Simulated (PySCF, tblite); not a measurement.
# C3H4O2, a complex of two parts: NMR shifts, interaction energy, infrared bands, spin-spin couplings and core binding energies, part 3 of 3

tblite 0.8.0 and PySCF 2.14.0. Atoms count from 0, parts from 1.

## 8. Harmonic vibrations: PBE0-D3(BJ)/def2-SVPD

What the job is given:

```
{"job": {"kind": "irdft", "xc": "PBE0", "basis": "def2-SVPD", "disp": "d3bj", "grid": 2}, "charge": 0, "multiplicity": 1, "parts": [{"atoms": "0-4", "charge": 0, "multiplicity": 1}, {"atoms": "5-8", "charge": 0, "multiplicity": 1}]}
O      0.611527    -0.578001    -0.467330
C     -0.040019     0.427307     0.098884
O      0.448384     1.468953     0.446885
H      1.555489    -0.338354    -0.560666
H     -1.112701     0.177702     0.211712
C      3.415662     0.866296    -0.429386
C      3.909086    -0.088978    -0.985007
H      2.932225     1.694017     0.061103
H      4.364143    -0.927577    -1.479066
```

Method: PBE0-D3(BJ)/def2-SVPD harmonic vibrations by differences of gradients, gas phase.

The log of the run:

```text
coarse grid: 7912 points
cycle   1  E = -266.4221513812  dE =  5.948e-01  |g| = 8.539e-01  |ddm| = 5.634e+00
cycle   2  E = -266.1292998433  dE =  2.929e-01  |g| = 1.507e+00  |ddm| = 1.997e+00
cycle   3  E = -266.5525668697  dE = -4.233e-01  |g| = 2.633e-01  |ddm| = 1.307e+00
cycle   4  E = -266.5652899355  dE = -1.272e-02  |g| = 7.804e-02  |ddm| = 2.440e-01
cycle   5  E = -266.5663387328  dE = -1.049e-03  |g| = 2.071e-02  |ddm| = 7.066e-02
cycle   6  E = -266.5664237451  dE = -8.501e-05  |g| = 9.539e-03  |ddm| = 3.022e-02
cycle   7  E = -266.5664453844  dE = -2.164e-05  |g| = 2.687e-03  |ddm| = 1.117e-02
cycle   8  E = -266.5664471442  dE = -1.760e-06  |g| = 3.613e-04  |ddm| = 3.376e-03
final grid: 77528 points
cycle   9  E = -266.6167845613  dE = -1.723e-05  |g| = 9.267e-03  |ddm| = 1.035e-01
cycle  10  E = -266.6167588644  dE =  2.570e-05  |g| = 1.505e-02  |ddm| = 1.909e-02
cycle  11  E = -266.6168003698  dE = -4.151e-05  |g| = 1.928e-03  |ddm| = 1.145e-02
cycle  12  E = -266.6168011180  dE = -7.481e-07  |g| = 3.507e-04  |ddm| = 1.820e-03
cycle  13  E = -266.6168011410  dE = -2.306e-08  |g| = 9.532e-05  |ddm| = 5.044e-04
cycle  14  E = -266.6168011426  dE = -1.582e-09  |g| = 5.717e-05  |ddm| = 1.938e-04
cycle  15  E = -266.6168011434  dE = -8.185e-10  |g| = 1.144e-05  |ddm| = 6.056e-05
converged SCF energy = -266.6168011434

mode    cm-1     km/mol
  1      75.3      0.07
  2      93.3      3.82
  3     116.1      5.12
  4     141.2      3.76
  5     155.0      5.15
  6     664.2     20.73
  7     684.7     11.07
  8     688.3      7.07
  9     773.0    128.42
 10     777.9      6.24
 11     808.3    163.16
 12    1074.5      1.49
 13    1204.0    184.57
 14    1346.8     43.43
 15    1408.1      4.30
 16    1856.0    336.13
 17    2069.6      1.49
 18    3066.3     64.27
 19    3396.3    138.25
 20    3506.2      0.80
 21    3604.2    571.39
```

It took 12 min on 1 thread of Arm Neoverse N1, shared host; peak memory 0.66 GiB.

The strongest bands and the atoms that carry them:

```tsv
cm⁻¹	km/mol	atoms
773	128.4	H7 48 %, H8 42 %
808	163.2	H7 37 %, H3 36 %, H8 14 %
1204	184.6	O0 44 %, H3 24 %, C1 15 %, H4 11 %
1856	336.1	C1 60 %, O2 35 %
3396	138.2	H7 55 %, H8 37 %
3604	571.4	H3 94 %
```

Strongest bands of the parts alone (cm⁻¹, km/mol): part 1: 694 (143), 1164 (237), 1876 (396); part 2: 765 (90), 765 (90), 3418 (101).

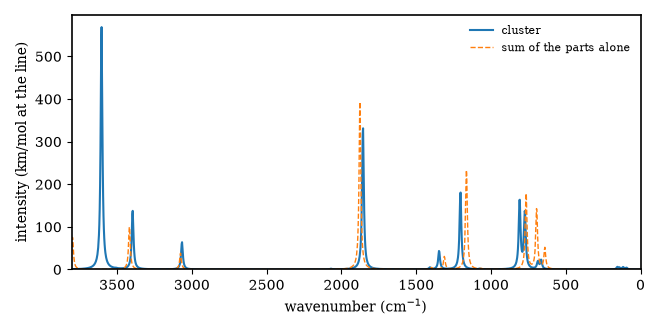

Infrared spectrum, unscaled, lines 14 cm⁻¹ wide, with the parts alone dashed.

On forming the cluster at 298.15 K and 1 atm (harmonic, kcal/mol): zero-point energy +0.85, all enthalpy terms beyond the electronic energy +0.95, −TΔS +7.57.

## 9. Indirect couplings: B3LYP/pcJ-1

What the job is given:

```
{"job": {"kind": "j", "xc": "B3LYP", "basis": "pcJ-1"}, "charge": 0, "multiplicity": 1, "parts": [{"atoms": "0-4", "charge": 0, "multiplicity": 1}, {"atoms": "5-8", "charge": 0, "multiplicity": 1}]}
O      0.611527    -0.578001    -0.467330
C     -0.040019     0.427307     0.098884
O      0.448384     1.468953     0.446885
H      1.555489    -0.338354    -0.560666
H     -1.112701     0.177702     0.211712
C      3.415662     0.866296    -0.429386
C      3.909086    -0.088978    -0.985007
H      2.932225     1.694017     0.061103
H      4.364143    -0.927577    -1.479066
```

With the program's defaults for keys left out, this is: B3LYP/pcJ-1 indirect spin-spin coupling, non-relativistic, gas phase.

The log of the run:

```text
coarse grid: 7912 points
cycle   1  E = -266.8830557557  dE =  6.147e-01  |g| = 9.838e-01  |ddm| = 2.502e+00
cycle   2  E = -266.4791458708  dE =  4.039e-01  |g| = 1.779e+00  |ddm| = 1.574e+00
cycle   3  E = -267.0337518232  dE = -5.546e-01  |g| = 3.545e-01  |ddm| = 1.191e+00
cycle   4  E = -267.0553707054  dE = -2.162e-02  |g| = 1.048e-01  |ddm| = 2.335e-01
cycle   5  E = -267.0570012839  dE = -1.631e-03  |g| = 3.130e-02  |ddm| = 6.057e-02
cycle   6  E = -267.0571801125  dE = -1.788e-04  |g| = 1.382e-02  |ddm| = 2.348e-02
cycle   7  E = -267.0572230697  dE = -4.296e-05  |g| = 4.492e-03  |ddm| = 9.557e-03
cycle   8  E = -267.0572277055  dE = -4.636e-06  |g| = 4.505e-04  |ddm| = 2.648e-03
final grid: 77528 points
cycle   9  E = -267.1172778244  dE = -1.277e-04  |g| = 4.791e-03  |ddm| = 1.805e-02
cycle  10  E = -267.1172721632  dE =  5.661e-06  |g| = 7.066e-03  |ddm| = 5.641e-03
cycle  11  E = -267.1172806953  dE = -8.532e-06  |g| = 1.830e-03  |ddm| = 4.320e-03
cycle  12  E = -267.1172812068  dE = -5.115e-07  |g| = 7.510e-04  |ddm| = 1.353e-03
cycle  13  E = -267.1172813054  dE = -9.859e-08  |g| = 2.193e-04  |ddm| = 4.319e-04
cycle  14  E = -267.1172813144  dE = -9.029e-09  |g| = 4.585e-05  |ddm| = 1.299e-04
cycle  15  E = -267.1172813148  dE = -4.352e-10  |g| = 2.003e-05  |ddm| = 3.564e-05
converged SCF energy = -267.1172813148

Indirect spin-spin couplings (Hz)
  i      j    bonds     total        FC       PSO       DSO        SD
  0 O    1 C    1     34.863    26.976     7.686    -0.113     0.314
  0 O    2 O    2     -7.830    -0.348    -8.667    -0.045     1.231
  0 O    3 H    1    -76.451   -67.759    -8.393    -0.369     0.070
  0 O    4 H    2    -41.532   -42.387     0.621     0.194     0.041
  0 O    5 C   99      0.509     0.474     0.053    -0.012    -0.007
  0 O    7 H   99      0.777     0.646     0.064     0.023     0.043
  1 C    2 O    1     28.342    16.947    13.929    -0.074    -2.460
  1 C    3 H    2     -6.982    -5.219    -1.054    -0.556    -0.153
  1 C    4 H    1    226.957   226.108    -0.749     1.167     0.432
  1 C    5 C   99     -0.457    -0.383    -0.047    -0.004    -0.023
  1 C    7 H   99     -0.243    -0.025    -0.111    -0.057    -0.051
  2 O    3 H    3      1.264    -1.681     2.369     0.044     0.531
  2 O    4 H    2    -10.129   -11.408     1.149     0.432    -0.302
  2 O    5 C   99     -2.943    -2.956     0.015    -0.026     0.023
  2 O    6 C   99     -0.426    -0.428     0.008     0.017    -0.024
  3 H    4 H    3     15.525    15.895     4.340    -4.695    -0.015
  3 H    5 C   99     -1.129    -1.076    -0.757     0.861    -0.158
  3 H    6 C   99     -0.984    -1.071    -0.943     0.654     0.376
  3 H    7 H   99     -0.346    -0.591    -1.630     1.792     0.083
  3 H    8 H   99      0.173     0.212    -0.760     0.788    -0.066
  4 H    5 C   99      1.372     1.401     0.267    -0.279    -0.018
  4 H    6 C   99      0.213     0.248     0.228    -0.276     0.012
  4 H    8 H   99     -0.223    -0.120     0.881    -0.979    -0.005
  5 C    6 C    1    200.111   179.979     7.969     0.038    12.125
  5 C    7 H    1    282.580   282.690    -1.333     0.446     0.777
  5 C    8 H    2     52.254    46.892     5.767    -1.250     0.846
  6 C    7 H    2     55.506    50.168     5.715    -1.213     0.837
  6 C    8 H    1    274.064   274.072    -1.073     0.358     0.706
  7 H    8 H    3     11.623    10.052     4.233    -3.262     0.600

== part 1 alone, relaxed ==
coarse grid: 4504 points
cycle   1  E = -189.5736401477  dE =  5.227e-01  |g| = 9.435e-01  |ddm| = 1.786e+00
cycle   2  E = -189.1441172950  dE =  4.295e-01  |g| = 1.792e+00  |ddm| = 1.503e+00
cycle   3  E = -189.7102392601  dE = -5.661e-01  |g| = 3.329e-01  |ddm| = 1.146e+00
cycle   4  E = -189.7287462505  dE = -1.851e-02  |g| = 9.235e-02  |ddm| = 2.099e-01
cycle   5  E = -189.7300792065  dE = -1.333e-03  |g| = 1.701e-02  |ddm| = 4.637e-02
cycle   6  E = -189.7301375343  dE = -5.833e-05  |g| = 4.376e-03  |ddm| = 1.249e-02
cycle   7  E = -189.7301412278  dE = -3.693e-06  |g| = 6.774e-04  |ddm| = 2.946e-03
final grid: 44368 points
cycle   8  E = -189.7716527614  dE = -9.241e-05  |g| = 5.008e-03  |ddm| = 7.519e-03
cycle   9  E = -189.7716409893  dE =  1.177e-05  |g| = 9.343e-03  |ddm| = 6.449e-03
cycle  10  E = -189.7716560841  dE = -1.509e-05  |g| = 1.211e-03  |ddm| = 5.059e-03
cycle  11  E = -189.7716562791  dE = -1.950e-07  |g| = 6.277e-04  |ddm| = 8.891e-04
cycle  12  E = -189.7716563470  dE = -6.784e-08  |g| = 1.013e-04  |ddm| = 2.964e-04
cycle  13  E = -189.7716563487  dE = -1.786e-09  |g| = 8.936e-06  |ddm| = 6.508e-05
cycle  14  E = -189.7716563488  dE = -1.381e-11  |g| = 1.525e-06  |ddm| = 6.798e-06
converged SCF energy = -189.7716563488

Indirect spin-spin couplings (Hz)
  i      j    bonds     total        FC       PSO       DSO        SD
  0 O    1 C    1     36.157    28.793     7.188    -0.106     0.282
  0 O    2 O    2     -7.389    -0.369    -8.233    -0.048     1.261
  0 O    3 H    1    -73.909   -63.494   -10.107    -0.297    -0.012
  0 O    4 H    2    -45.804   -46.594     0.537     0.204     0.049
  1 C    2 O    1     28.065    17.004    13.909    -0.064    -2.784
  1 C    3 H    2     -7.302    -5.543    -0.993    -0.624    -0.142
  1 C    4 H    1    230.052   229.190    -0.712     1.137     0.439
  2 O    3 H    3      1.962    -1.377     2.658     0.081     0.600
  2 O    4 H    2     -9.367   -10.579     1.078     0.460    -0.326
  3 H    4 H    3     15.942    16.381     4.539    -4.964    -0.014

== part 2 alone, relaxed ==
coarse grid: 3416 points
cycle   1  E = -77.2947417948  dE =  8.522e-02  |g| = 3.217e-01  |ddm| = 1.723e+00
cycle   2  E = -77.2978564398  dE = -3.115e-03  |g| = 2.977e-01  |ddm| = 5.039e-01
cycle   3  E = -77.3207605836  dE = -2.290e-02  |g| = 1.326e-02  |ddm| = 2.061e-01
cycle   4  E = -77.3207998525  dE = -3.927e-05  |g| = 1.723e-03  |ddm| = 1.044e-02
cycle   5  E = -77.3208004358  dE = -5.833e-07  |g| = 1.416e-04  |ddm| = 1.493e-03
final grid: 33160 points
cycle   6  E = -77.3389540886  dE = -3.342e-05  |g| = 2.417e-03  |ddm| = 1.184e-02
cycle   7  E = -77.3389542644  dE = -1.758e-07  |g| = 2.179e-03  |ddm| = 3.130e-03
cycle   8  E = -77.3389554957  dE = -1.231e-06  |g| = 3.369e-04  |ddm| = 1.578e-03
cycle   9  E = -77.3389554645  dE =  3.114e-08  |g| = 4.820e-04  |ddm| = 4.386e-04
cycle  10  E = -77.3389555230  dE = -5.845e-08  |g| = 5.946e-06  |ddm| = 2.664e-04
cycle  11  E = -77.3389555230  dE = -5.542e-12  |g| = 6.648e-07  |ddm| = 2.743e-06
converged SCF energy = -77.3389555230

Indirect spin-spin couplings (Hz)
  i      j    bonds     total        FC       PSO       DSO        SD
  0 C    1 C    1    213.578   192.023     8.861     0.017    12.678
  0 C    2 H    1    273.489   273.477    -0.996     0.305     0.703
  0 C    3 H    2     53.791    48.366     5.910    -1.312     0.827
  1 C    2 H    2     53.791    48.367     5.909    -1.312     0.827
  1 C    3 H    1    273.485   273.473    -0.996     0.305     0.703
  2 H    3 H    3     11.489     9.879     4.462    -3.482     0.631
```

It took 50 s on 1 thread of Arm Neoverse N1, shared host; peak memory 0.79 GiB.

A choice of the couplings up to four bonds, sorted by the number of bonds; isotopes 13C, 1H, 17O:

```tsv
pair	bonds	J (Hz)	Fermi contact (Hz)	dihedral (°)
C5–H7	1	282.6	282.7	–
C6–H8	1	274.1	274.1	–
C1–H4	1	227.0	226.1	–
C5–C6	1	200.1	180.0	–
O0–H3	1	-76.5	-67.8	–
O0–C1	1	34.9	27.0	–
C1–O2	1	28.3	16.9	–
C6–H7	2	55.5	50.2	–
C5–H8	2	52.3	46.9	–
O0–H4	2	-41.5	-42.4	–
O2–H4	2	-10.1	-11.4	–
O0–O2	2	-7.8	-0.3	–
C1–H3	2	-7.0	-5.2	–
H3–H4	3	15.5	15.9	180
H7–H8	3	11.6	10.1	–
O2–H3	3	1.3	-1.7	0
```

Quadrupole couplings from the field gradients of the same density:

```tsv
atom	isotope	eQq/h (MHz)	η
O2	17O	9.572	0.21
O0	17O	-8.733	0.39
```

What binding changes (parts relaxed alone, same level, their own basis):

```tsv
pair	alone (Hz)	in the cluster	change (Hz)
C5–C6	213.6	200.1	-13.5
C5–H7	273.5	282.6	+9.1
O0–H4	-45.8	-41.5	+4.3
C1–H4	230.1	227.0	-3.1
O0–H3	-73.9	-76.5	-2.5
C6–H7	53.8	55.5	+1.7
```

## 10. Core holes by ΔSCF: SCAN, X2C

The job, as its differences from that of step 9:

```diff
@@ -1,2 +1,2 @@
-{"job": {"kind": "j", "xc": "B3LYP", "basis": "pcJ-1"}, "charge": 0, "multiplicity": 1, "parts": [{"atoms": "0-4", "charge": 0, "multiplicity": 1}, {"atoms": "5-8", "charge": 0, "multiplicity": 1}]}
+{"job": {"kind": "xps", "holes": 3}, "charge": 0, "multiplicity": 1, "parts": [{"atoms": "0-4", "charge": 0, "multiplicity": 1}, {"atoms": "5-8", "charge": 0, "multiplicity": 1}]}
 O      0.611527    -0.578001    -0.467330
```

Level: delta-SCF UKS SCAN, pcX-2 on the ionised atom, pcseg-1 elsewhere, spin-free X2C.

The log of the run:

```text
ground state, core basis on atom 0 (O), 121 functions
  cycle   1  E = -266.96259735  |g| = 9.12e-01
  cycle   2  E = -266.55420573  |g| = 1.70e+00
  cycle   3  E = -267.08584104  |g| = 4.09e-01
  cycle   4  E = -267.11733151  |g| = 1.15e-01
  cycle   5  E = -267.11940646  |g| = 3.85e-02
  cycle   6  E = -267.11965261  |g| = 2.31e-02
  cycle   7  E = -267.11978467  |g| = 7.37e-03
  cycle   8  E = -267.11979901  |g| = 6.76e-04
  cycle   9  E = -267.11979979  |g| = 1.37e-04
  E(ground) = -267.12940267 Eh
hole in O 1s of atom 0
  cycle   1  E = -246.46306116  |g| = 2.22e+00
  cycle   2  E = -245.00872658  |g| = 2.70e+00
  cycle   3  E = -246.82938413  |g| = 1.01e+00
  cycle   4  E = -247.04119088  |g| = 7.65e-01
  cycle   5  E = -247.25654405  |g| = 1.59e-01
  cycle   6  E = -247.26694324  |g| = 7.26e-02
  cycle   7  E = -247.26850691  |g| = 4.99e-02
  cycle   8  E = -247.26984983  |g| = 7.13e-03
  cycle   9  E = -247.26987960  |g| = 1.68e-03
  cycle  10  E = -247.26988096  |g| = 8.39e-04
  cycle  11  E = -247.26988158  |g| = 4.01e-04
  E(ion) = -247.28012066 Eh   <S^2> = 0.7633   hole on atom = 1.000   binding energy = 540.126 eV
ground state, core basis on atom 1 (C), 121 functions
  cycle   1  E = -267.09656750  |g| = 8.32e-02
  cycle   2  E = -267.09404912  |g| = 1.30e-01
  cycle   3  E = -267.09697313  |g| = 3.80e-02
  cycle   4  E = -267.09713098  |g| = 2.61e-02
  cycle   5  E = -267.09725998  |g| = 2.27e-03
  cycle   6  E = -267.09726136  |g| = 1.21e-03
  cycle   7  E = -267.09726079  |g| = 1.76e-04
  E(ground) = -267.10878159 Eh
hole in C 1s of atom 1
  cycle   1  E = -255.71850609  |g| = 1.49e+00
  cycle   2  E = -253.34726515  |g| = 2.36e+00
  cycle   3  E = -255.98245405  |g| = 6.74e-01
  cycle   4  E = -256.09686779  |g| = 5.91e-01
  cycle   5  E = -256.14622592  |g| = 4.81e-01
  cycle   6  E = -256.24082625  |g| = 1.01e-01
  cycle   7  E = -256.24151424  |g| = 6.75e-02
  cycle   8  E = -256.24314912  |g| = 4.40e-02
  cycle   9  E = -256.24157751  |g| = 5.99e-02
  cycle  10  E = -256.24417171  |g| = 2.91e-02
  cycle  11  E = -256.24497725  |g| = 4.10e-03
  cycle  12  E = -256.24497065  |g| = 5.18e-03
  cycle  13  E = -256.24499705  |g| = 1.83e-03
  cycle  14  E = -256.24500160  |g| = 8.40e-04
  cycle  15  E = -256.24500163  |g| = 2.42e-04
  E(ion) = -256.25502205 Eh   <S^2> = 0.8557   hole on atom = 1.000   binding energy = 295.346 eV
ground state, core basis on atom 5 (C), 121 functions
  cycle   1  E = -267.09520545  |g| = 6.13e-02
  cycle   2  E = -267.09462707  |g| = 5.74e-02
  cycle   3  E = -267.09468031  |g| = 5.33e-02
  cycle   4  E = -267.09533056  |g| = 1.37e-02
  cycle   5  E = -267.09537038  |g| = 1.27e-03
  cycle   6  E = -267.09537014  |g| = 7.14e-04
  cycle   7  E = -267.09537064  |g| = 1.47e-04
  E(ground) = -267.10751246 Eh
hole in C 1s of atom 5
  cycle   1  E = -255.82458783  |g| = 1.50e+00
  cycle   2  E = -249.93742839  |g| = 2.71e+00
  cycle   3  E = -252.78869983  |g| = 1.80e+00
  cycle   4  E = -256.25692885  |g| = 5.14e-01
  cycle   5  E = -256.21952765  |g| = 6.12e-01
  cycle   6  E = -256.37048332  |g| = 1.48e-01
  cycle   7  E = -256.37901302  |g| = 5.53e-02
  cycle   8  E = -256.38063677  |g| = 3.64e-02
  cycle   9  E = -256.38135761  |g| = 2.30e-02
  cycle  10  E = -256.38188627  |g| = 9.33e-03
  cycle  11  E = -256.38201453  |g| = 4.51e-03
  cycle  12  E = -256.38207166  |g| = 2.00e-03
  cycle  13  E = -256.38207803  |g| = 6.07e-04
  cycle  14  E = -256.38207828  |g| = 1.77e-04
  E(ion) = -256.39281177 Eh   <S^2> = 0.8797   hole on atom = 1.000   binding energy = 291.562 eV

== part 1 alone, relaxed ==
ground state, core basis on atom 0 (O), 83 functions
  cycle   1  E = -189.68385079  |g| = 8.70e-01
  cycle   2  E = -189.24876989  |g| = 1.71e+00
  cycle   3  E = -189.79021480  |g| = 3.87e-01
  cycle   4  E = -189.81716755  |g| = 9.62e-02
  cycle   5  E = -189.81871004  |g| = 2.21e-02
  cycle   6  E = -189.81882271  |g| = 5.72e-03
  cycle   7  E = -189.81882920  |g| = 9.13e-04
  cycle   8  E = -189.81883036  |g| = 1.34e-04
  E(ground) = -189.82417386 Eh
hole in O 1s of atom 0
  cycle   1  E = -169.15080836  |g| = 2.22e+00
  cycle   2  E = -168.23619411  |g| = 2.47e+00
  cycle   3  E = -169.51591230  |g| = 1.03e+00
  cycle   4  E = -169.79613949  |g| = 6.26e-01
  cycle   5  E = -169.94382536  |g| = 6.95e-02
  cycle   6  E = -169.94535176  |g| = 2.19e-02
  cycle   7  E = -169.94556411  |g| = 4.88e-03
  cycle   8  E = -169.94557648  |g| = 1.19e-03
  cycle   9  E = -169.94557780  |g| = 4.37e-04
  E(ion) = -169.95144264 Eh   <S^2> = 0.7629   hole on atom = 1.000   binding energy = 540.765 eV
ground state, core basis on atom 1 (C), 83 functions
  cycle   1  E = -189.79526671  |g| = 8.25e-02
  cycle   2  E = -189.79291685  |g| = 1.27e-01
  cycle   3  E = -189.79566317  |g| = 3.75e-02
  cycle   4  E = -189.79581585  |g| = 2.59e-02
  cycle   5  E = -189.79594124  |g| = 8.54e-04
  cycle   6  E = -189.79594086  |g| = 2.37e-04
  E(ground) = -189.80364558 Eh
hole in C 1s of atom 1
  cycle   1  E = -178.41318959  |g| = 1.49e+00
  cycle   2  E = -177.52004473  |g| = 2.06e+00
  cycle   3  E = -178.72341466  |g| = 7.37e-01
  cycle   4  E = -178.78389337  |g| = 5.90e-01
  cycle   5  E = -178.90228403  |g| = 2.69e-01
  cycle   6  E = -178.93096458  |g| = 3.43e-02
  cycle   7  E = -178.93147831  |g| = 7.09e-03
  cycle   8  E = -178.93154669  |g| = 3.61e-03
  cycle   9  E = -178.93158838  |g| = 2.95e-03
  cycle  10  E = -178.93162180  |g| = 1.20e-03
  cycle  11  E = -178.93162769  |g| = 4.97e-04
  E(ion) = -178.93796671 Eh   <S^2> = 0.7980   hole on atom = 1.000   binding energy = 295.670 eV

== part 2 alone, relaxed ==
ground state, core basis on atom 0 (C), 69 functions
  cycle   1  E = -77.28466505  |g| = 3.71e-01
  cycle   2  E = -77.27977482  |g| = 3.86e-01
  cycle   3  E = -77.32043851  |g| = 1.92e-02
  cycle   4  E = -77.32021428  |g| = 3.49e-02
  cycle   5  E = -77.32054229  |g| = 1.45e-03
  cycle   6  E = -77.32054329  |g| = 3.46e-04
  E(ground) = -77.32178316 Eh
hole in C 1s of atom 0
  cycle   1  E = -66.06692113  |g| = 1.50e+00
  cycle   2  E = -65.23306151  |g| = 1.85e+00
  cycle   3  E = -66.22587479  |g| = 9.18e-01
  cycle   4  E = -66.58377815  |g| = 2.44e-01
  cycle   5  E = -66.61591505  |g| = 3.95e-02
  cycle   6  E = -66.61721179  |g| = 1.35e-02
  cycle   7  E = -66.61769422  |g| = 9.04e-03
  cycle   8  E = -66.61802221  |g| = 5.66e-03
  cycle   9  E = -66.61809027  |g| = 1.34e-03
  cycle  10  E = -66.61809296  |g| = 2.61e-04
  E(ion) = -66.61839136 Eh   <S^2> = 0.8629   hole on atom = 1.000   binding energy = 291.254 eV
```

It took 47 s on 1 thread of Arm Neoverse N1, shared host; peak memory 0.55 GiB.

Binding energies by hole, beside the orbital energy of the ground state; the difference holds orbital relaxation and, for a density functional, its self-interaction error:

```tsv
hole	stands for	environment	ΔSCF (eV)	−ε (eV)	⟨S²⟩
O1s on O0	O0	oxygen bonded to C, H	540.13	518.1	0.763
C1s on C1	C1	carbon bonded to 2 O, H	295.35 (doubtful)	277.3	0.856
C1s on C5	C5	carbon bonded to C, H	291.56 (doubtful)	274.3	0.880
```

Doubtful: the ion did not converge, its hole moved, or its ⟨S²⟩ is well above 0.75.

Against the parts alone, each relaxed by itself:

```tsv
hole	alone (eV)	in the cluster	change (eV)
O1s on O0	540.76	540.13	-0.64
```

## 11. Comparing the runs

Energies in kcal/mol, with wall time:

```tsv
run	counterpoise	BSSE	electrostatic	Pauli	orbital	dispersion	correlation	time
wB97M-D3(BJ)/def2-TZVPD	-5.42	0.09	-8.55	8.77	-4.15	-1.58	–	93 s
PBE0-D3(BJ)/def2-TZVPD	-5.73	0.08	-8.34	8.18	-4.53	-1.12	–	53 s
MP2/def2-TZVPD	-4.49	0.68	-8.92	9.76	-3.49	–	-2.51	14 s
```

## 12. What came out

This closing draws on all 3 parts.

| quantity | value |
| --- | --- |
| binding energy (GFN2-xTB) | -4.26 kcal/mol |
| point group | Cs |
| rotational constants (main isotopes) | 10.19, 2.50, 2.01 GHz |
| shieldings of C, H, O (PBE0/pcSseg-2) | C1 13.4, C5 98.7, C6 105.1, H3 22.1, H4 23.4, H7 28.6, H8 29.6, O2 -100.1 ppm and more |
| largest proton shift on binding | H3, +3.20 ppm |
| interaction energy, counterpoise (wB97M-D3(BJ)/def2-TZVPD) | -5.42 kcal/mol |
| superposition error | 0.09 kcal/mol |
| binding energy (with deformation) | -5.06 kcal/mol |
| strongest single infrared mode (PBE0-D3(BJ)/def2-SVPD) | 3604 cm⁻¹ |
| largest coupling of the table (B3LYP/pcJ-1) | ¹J(C,H) C5–H7, 282.6 Hz |
| O1s binding energies, SCAN/pcX-2 (standing for 1 of 2 atoms) | O0 540.13 eV |
| range of the interaction energy over the runs of this table | -5.73 to -4.49 kcal/mol |

In words: In the structure that the search hands on, at its xTB geometry, the leading contact, judged by the atoms' radii, is H3···C5 (inside the van der Waals sum, 2.17 Å). A later relaxation moves these distances. Relaxing lowered the energy by 0.103 eV in 7 steps; the close pair that moved most is C6–H8, from 1.031 to 1.074 Å. At PBE0/pcSseg-2: The largest span, 625 ppm, is at O2, where the paramagnetic term is -497 ppm. On binding (GIAO PBE0/pcSseg-2 NMR shielding, non-relativistic, gas phase), H3 moves most among the protons, 3.20 ppm downfield. The attractive terms split as electrostatic 60 %, orbital 29 %, dispersion 11 %, against 8.77 kcal/mol of Pauli repulsion. No mode is imaginary at PBE0-D3(BJ)/def2-SVPD; the softest lies at 75 cm⁻¹. Of the pairs tabulated at B3LYP/pcJ-1, C5–H7 couples most strongly (282.6 Hz; Fermi contact 282.7 Hz). Binding moves the O1s level of O0 by -0.64 eV. The interaction energy runs from -5.73 (PBE0-D3(BJ)/def2-TZVPD) to -4.49 kcal/mol (MP2/def2-TZVPD).
